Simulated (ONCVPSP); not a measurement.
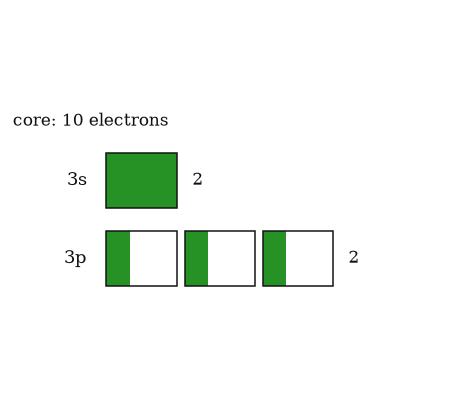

The valence shells of the reference configuration: a box for each of the 2l + 1 orbitals, shaded by the share of the shell that is filled, with the electron count at the right.

**Si: pseudopotential generation (part 1 of 2)**

System: silicon (Si, Z = 14), core [Ne], reference valence 3s2 3p2, valence charge 4.
Method: ONCV potential, PBE, fully relativistic, made with ONCVPSP 4.0.1.

## Input
```
# ATOM AND REFERENCE CONFIGURATION
# atsym  z   nc   nv     iexc    psfile
  Si 14.00    3    2        4      upf
#
#   n    l    f
    1    0    2.00
    2    0    2.00
    2    1    6.00
    3    0    2.00
    3    1    2.00
#
# PSEUDOPOTENTIAL AND OPTIMIZATION
# lmax
    2
#
#   l,   rc,      ep,       ncon, nbas, qcut
    0    1.60    0.00    3    6    4.50
    1    1.90    0.00    4    7    4.30
    2    1.85    0.12    3    7    4.30
#
# LOCAL POTENTIAL
# lloc, lpopt,  rc(5),   dvloc0
    4    5    1.25    2.00
#
# VANDERBILT-KLEINMAN-BYLANDER PROJECTORs
# l, nproj, debl
    0    3    0.40
    1    2    2.50
    2    3    0.60
#
# MODEL CORE CHARGE
# icmod, fcfact, rcfact
    3    4.75    1.50
#
# LOG DERIVATIVE ANALYSIS
# epsh1, epsh2, depsh
   -2.00    5.00    0.02
#
# OUTPUT GRID
# rlmax, drl
    6.00    0.01
#
# TEST CONFIGURATIONS
# ncnf
    4
# nvcnf
#   n    l    f
    2
    3    0    2.00
    3    1    1.00
#
    2
    3    0    2.00
    3    1    0.00
#
    2
    3    0    1.00
    3    1    0.00
#
    2
    3    0    0.00
    3    1    4.00
#
```

Launched with:
```bash
oncvpspr.x < Si.dat > Si.out
```

## The program's output (extracts)
```
ONCVPSP  (Optimized Norm-Conservinng Vanderbilt PSeudopotential)
relativistic version 4.0.1

#   n    l    f        energy (Ha)
    1    0    2.00    -6.5627098D+01
    2    0    2.00    -5.1260915D+00
    2    1    6.00    -3.5033292D+00    -3.5271133D+00
    3    0    2.00    -3.9734902D-01
    3    1    2.00    -1.4958936D-01    -1.5074839D-01

Reference configufation results
  iterations    26
  all-electron total energy (Ha)   -2.89837216D+02

Begin loop to  construct optimized pseudo wave functions
and semi-local pseudopoentials for all angular momenta

   Wellstate for l =  0  n =  4 kap= -1
     eigenvalue =   0.0027
     asymptotic potential =   0.5027
     half-point radius = 21.3782

   Wellstate for l =  0  n =  5 kap= -1
     eigenvalue =   0.4027
     asymptotic potential =   0.9027
     half-point radius =  9.3134

Calculating optimized projector #   1

 for l=   0

    Fraction of norm inside rc  0.265312
    Optimizing pswf for qcut=   4.51 a_B^-1,  ecut=  10.18 Ha
    Residual kinetic energy error=  8.88D-05 Ha

    Energy error per electron        Cutoff
         Ha          eV             Ha
         0.01000     0.27211        5.24
         0.00100     0.02721        7.92
         0.00010     0.00272       10.06
         0.00001     0.00027       25.41

Calculating optimized projector #   2

 for l=   0

    Fraction of norm inside rc  0.026238
    Optimizing pswf for qcut=   4.51 a_B^-1,  ecut=  10.18 Ha
    Residual kinetic energy error=  2.11D-05 Ha

    Energy error per electron        Cutoff
         Ha          eV             Ha
         0.01000     0.27211        1.06
         0.00100     0.02721        5.68
         0.00010     0.00272        8.35
         0.00001     0.00027       21.21

Calculating optimized projector #   3

 for l=   0

    Fraction of norm inside rc  0.055986
    Optimizing pswf for qcut=   4.51 a_B^-1,  ecut=  10.18 Ha
    Residual kinetic energy error=  7.58D-05 Ha

    Energy error per electron        Cutoff
         Ha          eV             Ha
         0.01000     0.27211        4.08
         0.00100     0.02721        7.01
         0.00010     0.00272        9.82
         0.00001     0.00027       63.00

   Wellstate for l =  1  n =  5 kap= -2
     eigenvalue =   2.3504
     asymptotic potential =   2.8504
     half-point radius =  3.7684

Calculating optimized projector #   1

 for l=   1

    Fraction of norm inside rc  0.244930
    Optimizing pswf for qcut=   4.30 a_B^-1,  ecut=   9.23 Ha
    Residual kinetic energy error=  3.82D-05 Ha

    Energy error per electron        Cutoff
         Ha          eV             Ha
         0.01000     0.27211        2.05
         0.00100     0.02721        3.16
         0.00010     0.00272        7.91
         0.00001     0.00027       16.07

Calculating optimized projector #   2

 for l=   1

    Fraction of norm inside rc  0.135983
    Optimizing pswf for qcut=   4.30 a_B^-1,  ecut=   9.23 Ha
    Residual kinetic energy error=  6.01D-04 Ha

    Energy error per electron        Cutoff
         Ha          eV             Ha
         0.01000     0.27211        5.31
         0.00100     0.02721        8.70
         0.00010     0.00272       28.43
         0.00001     0.00027       54.62

   Wellstate for l =  1  n =  5 kap=  1
     eigenvalue =   2.3493

Calculating optimized projector #   1

 for l=   1

    Fraction of norm inside rc  0.247308
    Optimizing pswf for qcut=   4.30 a_B^-1,  ecut=   9.23 Ha
    Residual kinetic energy error=  3.95D-05 Ha

    Energy error per electron        Cutoff
         Ha          eV             Ha
         0.01000     0.27211        2.07
         0.00100     0.02721        3.20
         0.00010     0.00272        7.94
         0.00001     0.00027       16.37

Calculating optimized projector #   2

 for l=   1

    Fraction of norm inside rc  0.136103
    Optimizing pswf for qcut=   4.30 a_B^-1,  ecut=   9.23 Ha
    Residual kinetic energy error=  5.95D-04 Ha

    Energy error per electron        Cutoff
         Ha          eV             Ha
         0.01000     0.27211        5.31
         0.00100     0.02721        8.69
         0.00010     0.00272       24.86
         0.00001     0.00027       54.15

   Wellstate for l =  2  n =  3 kap= -3
     eigenvalue =   0.1200
     asymptotic potential =   0.6200
     half-point radius =  9.2980

   Wellstate for l =  2  n =  4 kap= -3
     eigenvalue =   0.7200
     asymptotic potential =   1.2200
     half-point radius =  5.4526

   Wellstate for l =  2  n =  5 kap= -3
     eigenvalue =   1.3200
     asymptotic potential =   1.8200
     half-point radius =  5.6569

Calculating optimized projector #   1

 for l=   2

    Fraction of norm inside rc  0.053258
    Optimizing pswf for qcut=   4.29 a_B^-1,  ecut=   9.21 Ha
    Residual kinetic energy error=  3.78D-04 Ha

    Energy error per electron        Cutoff
         Ha          eV             Ha
         0.01000     0.27211        3.72
         0.00100     0.02721        7.58
         0.00010     0.00272       19.49
         0.00001     0.00027       56.58

Calculating optimized projector #   2

 for l=   2

    Fraction of norm inside rc  0.193720
    Optimizing pswf for qcut=   4.29 a_B^-1,  ecut=   9.21 Ha
    Residual kinetic energy error=  3.72D-03 Ha

    Energy error per electron        Cutoff
         Ha          eV             Ha
         0.01000     0.27211        7.60
         0.00100     0.02721       11.37
         0.00010     0.00272       34.81
         0.00001     0.00027       92.54

Calculating optimized projector #   3

 for l=   2

    Fraction of norm inside rc  0.161420
    Optimizing pswf for qcut=   4.29 a_B^-1,  ecut=   9.21 Ha
    Residual kinetic energy error=  9.43D-03 Ha

    Energy error per electron        Cutoff
         Ha          eV             Ha
         0.01000     0.27211        9.04
         0.00100     0.02721       12.78
         0.00010     0.00272       33.85
         0.00001     0.00027       72.01

   Wellstate for l =  2  n =  3 kap=  2
     eigenvalue =   0.1200

   Wellstate for l =  2  n =  4 kap=  2
     eigenvalue =   0.7200

   Wellstate for l =  2  n =  5 kap=  2
     eigenvalue =   1.3199

Calculating optimized projector #   1

 for l=   2

    Fraction of norm inside rc  0.053294
    Optimizing pswf for qcut=   4.29 a_B^-1,  ecut=   9.21 Ha
    Residual kinetic energy error=  3.79D-04 Ha

    Energy error per electron        Cutoff
         Ha          eV             Ha
         0.01000     0.27211        3.72
         0.00100     0.02721        7.59
         0.00010     0.00272       19.52
         0.00001     0.00027       56.60

Calculating optimized projector #   2

 for l=   2

    Fraction of norm inside rc  0.193800
    Optimizing pswf for qcut=   4.29 a_B^-1,  ecut=   9.21 Ha
    Residual kinetic energy error=  3.73D-03 Ha

    Energy error per electron        Cutoff
         Ha          eV             Ha
         0.01000     0.27211        7.61
         0.00100     0.02721       11.38
         0.00010     0.00272       34.84
         0.00001     0.00027       92.58

Calculating optimized projector #   3

 for l=   2

    Fraction of norm inside rc  0.161459
    Optimizing pswf for qcut=   4.29 a_B^-1,  ecut=   9.21 Ha
    Residual kinetic energy error=  9.46D-03 Ha

    Energy error per electron        Cutoff
         Ha          eV             Ha
         0.01000     0.27211        9.04
         0.00100     0.02721       12.79
         0.00010     0.00272       33.87
         0.00001     0.00027       72.04

Construct Vanderbilt / Kleinmman-Bylander projectors

B matrix Hermiticity error, ll=  0  kap= -1
   1   2    5.8940D-06
   1   3   -1.8666D-05
   2   3    3.1675D-06

  Orthonormal projector coefficients -4.0861E+01  5.3550E+00  8.3312E-01

B matrix Hermiticity error, ll=  1  kap= -2
   1   2   -8.3770D-05

  Orthonormal projector coefficients  2.8884E+00  3.5922E-01

B matrix Hermiticity error, ll=  1  kap=  1
   1   2   -8.4058D-05

  Orthonormal projector coefficients  2.8858E+00  3.5749E-01

B matrix Hermiticity error, ll=  2  kap= -3
   1   2    5.4335D-06
   1   3   -1.1790D-05
   2   3    1.3899D-05

  Orthonormal projector coefficients -6.1354E+01 -3.2018E+00 -1.1908E+00

B matrix Hermiticity error, ll=  2  kap=  2
   1   2    5.4364D-06
   1   3   -1.1796D-05
   2   3    1.3905D-05

  Orthonormal projector coefficients -6.1297E+01 -3.2016E+00 -1.1913E+00

 Orthonormal scalar projector coefficients, l =  1
  2.8875E+00  3.5861E-01  8.8063E-05  8.8691E-07

 Orthonormal spin-orbit projector coefficients, l =  1
 -1.8484E-02  1.7802E-02  3.8112E-03 -2.5796E-04

 Orthonormal scalar projector coefficients, l =  2
 -6.1331E+01 -3.2017E+00 -1.1910E+00 -1.5970E-06 -1.3960E-07 -1.0182E-08

 Orthonormal spin-orbit projector coefficients, l =  2
 -2.5532E-02  3.0339E-03 -6.3353E-04  5.1874E-04  1.0792E-04 -5.7257E-05

Model core correction analysis
  based on d2Exc/dn_idn_j

d2excae - all-electron derivatives

   -3.118594D-02   -2.355506D-02
   -2.355593D-02   -2.224781D-02

d2excps - pseudofunction derivatives with no core correction

   -3.919150D-02   -2.944267D-02
   -2.944532D-02   -2.776387D-02

rms 2nd derivative error    6.400484E-03

rmatch, rhocmatch    1.1982    0.6676

Teter function model core charge with specified parameters

d2excps - pseudofunction derivatives with core correction

   -3.421121D-02   -2.712019D-02
   -2.712121D-02   -2.681136D-02

rms 2nd derivative error    3.721547E-03

Pseudoatom total energy   -3.783617

Diagnostic tests using Vanderbilt-Kleinman-Bylander pseudopotentials
  relativistic with J = L +/- 1/2 projectors

   l  kap   rcore       rmatch      e in        delta e    norm test   slope test

   0  -1   1.6062955   1.6550661  -0.3973490  -0.0000025   1.0000011   1.0000026
   0  -1   1.6062955   1.6550661   0.0026510   0.0000582   1.0000125   1.0000125
   0  -1   1.6062955   1.6550661   0.4026510   0.0001213   1.0000311   1.0000311

   1  -2   1.9105873   1.9685968  -0.1495894  -0.0000008   1.0000135   0.9999927
   1   1   1.9105873   1.9685968  -0.1507484   0.0000029   1.0000180   1.0000267
   1  -2   1.9105873   1.9685968   2.3504106   0.0000076   1.0001537   1.0001537
   1   1   1.9105873   1.9685968   2.3486561   0.0000080   1.0001532   1.0001532

   2  -3   1.8542871   1.9105873   0.1200000  -0.0002308   1.0000470   1.0000470
   2   2   1.8542871   1.9105873   0.1199849  -0.0002285   1.0000479   1.0000479
   2  -3   1.8542871   1.9105873   0.7200000  -0.0002076   1.0000049   1.0000049
   2   2   1.8542871   1.9105873   0.7199325  -0.0002063   1.0000057   1.0000057
   2  -3   1.8542871   1.9105873   1.3200000  -0.0001168   0.9999852   0.9999852
   2   2   1.8542871   1.9105873   1.3199143  -0.0001162   0.9999858   0.9999858

Diagnostic tests using Vanderbilt-Kleinman-Bylander pseudopotentials
  relativistic with scalar and spin-orbit non-local projectors

   l  kap   rcore       rmatch      e in        delta e    norm test   slope test

   0  -1   1.6062955   1.6550661  -0.3973490  -0.0000025   1.0000011   1.0000026
   0  -1   1.6062955   1.6550661   0.0026510   0.0000582   1.0000125   1.0000125
   0  -1   1.6062955   1.6550661   0.4026510   0.0001213   1.0000311   1.0000311

   1  -2   1.9105873   1.9685968  -0.1495894  -0.0000010   1.0000130   0.9999968
   1   1   1.9105873   1.9685968  -0.1507484   0.0000027   1.0000175   1.0000310
   1  -2   1.9105873   1.9685968   2.3504106   0.0000055   1.0001547   1.0001547
   1   1   1.9105873   1.9685968   2.3486561   0.0000059   1.0001543   1.0001543

   2  -3   1.8542871   1.9105873   0.1200000  -0.0002307   1.0000470   1.0000470
   2   2   1.8542871   1.9105873   0.1199849  -0.0002284   1.0000478   1.0000478
   2  -3   1.8542871   1.9105873   0.7200000  -0.0002076   1.0000049   1.0000049
   2   2   1.8542871   1.9105873   0.7199325  -0.0002063   1.0000056   1.0000056
   2  -3   1.8542871   1.9105873   1.3200000  -0.0001167   0.9999852   0.9999852
   2   2   1.8542871   1.9105873   1.3199143  -0.0001161   0.9999858   0.9999858

Ghost test for J = L + 1/2

 Testing for bound ghosts
   n   l    E NL Schr. Eq   E Basis Diag.   E Cutoff

       0                       -4.198050     72.13  WARNING - GHOST(-)
   1   0       -0.397352       -0.384475     72.13

   2   1       -0.149590       -0.133268     60.38

       2                      -10.248648     99.42  WARNING - GHOST(-)

 Testing for highly-localized positive-energy ghosts
       l    <radius>/rc     E Basis Diag.   E Cutoff

       0        0.358278       11.087481     72.13  WARNING - GHOST(+)

       0        0.990562       25.297350     72.13  WARNING - GHOST(+)

Ghost test for J = L - 1/2

 Testing for bound ghosts
   n   l    E NL Schr. Eq   E Basis Diag.   E Cutoff

       0                       -4.198050     72.13  WARNING - GHOST(-)
   1   0       -0.397352       -0.384475     72.13

   2   1       -0.150746       -0.134645     60.38

       2                      -10.191553     99.42  WARNING - GHOST(-)

 Testing for highly-localized positive-energy ghosts
       l    <radius>/rc     E Basis Diag.   E Cutoff

       0        0.358278       11.087481     72.13  WARNING - GHOST(+)

       0        0.990562       25.297350     72.13  WARNING - GHOST(+)

Test configuration 0

   n   l kap    f        eae           eps        diff
   1   0  -1  2.0000  -65.62709751
   2   0  -1  2.0000   -5.12609149
   2   1  -2  4.0000   -3.50332923
   2   1   1  2.0000   -3.52711329
   3   0  -1  2.0000   -0.39734902   -0.39735154   -2.52E-06
   3   1  -2  1.3333   -0.14958936   -0.14959021   -8.47E-07
   3   1   1  0.6667   -0.15074839   -0.15074551    2.87E-06

    Total energies and differences
      AE_ref= -2.89837216E+02  AE_tst= -2.89837216E+02  dif=  0.00E+00
      PS_ref= -3.78361684E+00  PS_tst= -3.78361684E+00  dif=  4.88E-15
      PSP excitation error= -4.88E-15

Test configuration 1
```

(Continued in part 2.) Outcome of the run: generated, with a ghost state.

Timing: the ONCVPSP run behind this took 8.8 s of wall time on one thread (processor not recorded).
